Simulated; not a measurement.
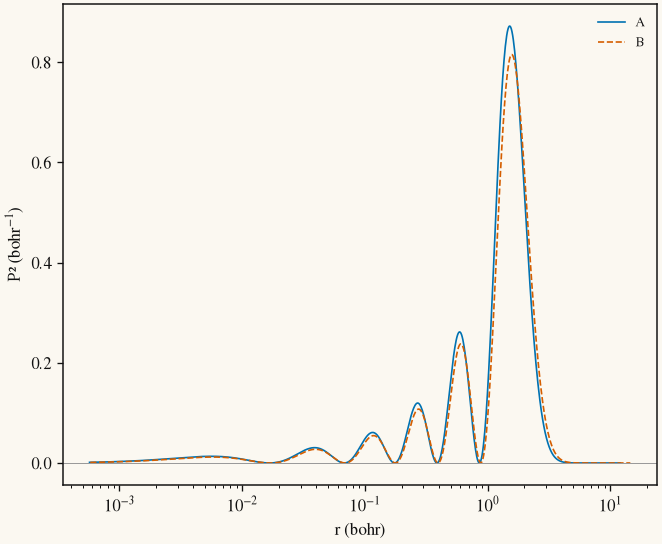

Two nuclei with the same 86 electrons, [Rn], were computed: Fr⁺; Ra²⁺. Level of theory: scalar-relativistic Kohn-Sham, LDA (Slater exchange, VWN5 correlation), spin-polarised, spherical densities, finite nucleus. Computed with the in-house radial solver.

The plot shows P² of the 6s down orbital in both runs (large components where relativistic).

**Which curve belongs to which run?**

A is Ra²⁺ (⟨r⟩ = 1.67 bohr, eigenvalue −47.5 eV); B is Fr⁺ (⟨r⟩ = 1.76 bohr, eigenvalue −34.0 eV). The larger nuclear charge pulls the orbital in.

Time and hardware: of two timed runs behind this, the shorter took 18 s of wall time and the longer 25 s, on one thread (processor not recorded).
